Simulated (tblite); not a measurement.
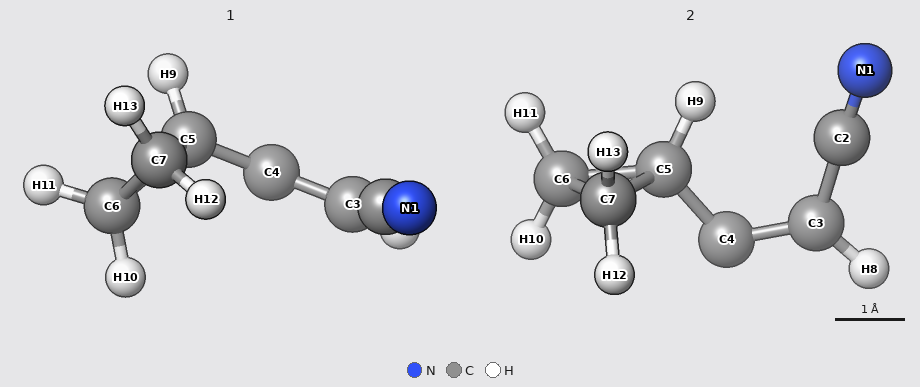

Two geometries of C6H6N (multiplicity 2), drawn at one scale. One is the start of a relaxation, the other its converged end. A ball-and-stick model, seen at a tilt.

These are results of tblite, GFN2-xTB geometry optimisation, gas phase, not measurements. 

Question: Which geometry has the lower energy?

Answer: Structure 1 is the relaxed one. The largest move after the best rigid fit is that of N1, 2.27 Å. By element the largest moves are N 2.27 Å, H 1.39 Å, C 1.12 Å. Some distances before and after: C7–H12 1.133 → 1.079 Å, C2–C3 1.459 → 1.416 Å, C3–C4 1.352 → 1.310 Å, C6–H10 1.108 → 1.080 Å. Among the angles between lasting bonds that change: C3–C4–C5 115.7° → 144.9°, C4–C5–C7 113.3° → 121.9°, H10–C6–H11 120.1° → 114.0°. Among other motions, torsion angles change about C4–C5 by about 95°. The energy falls by 17.9 kcal/mol in 122 geometry steps. Cost: 0.47 s on 1 thread of Arm Neoverse V2 (shared host).
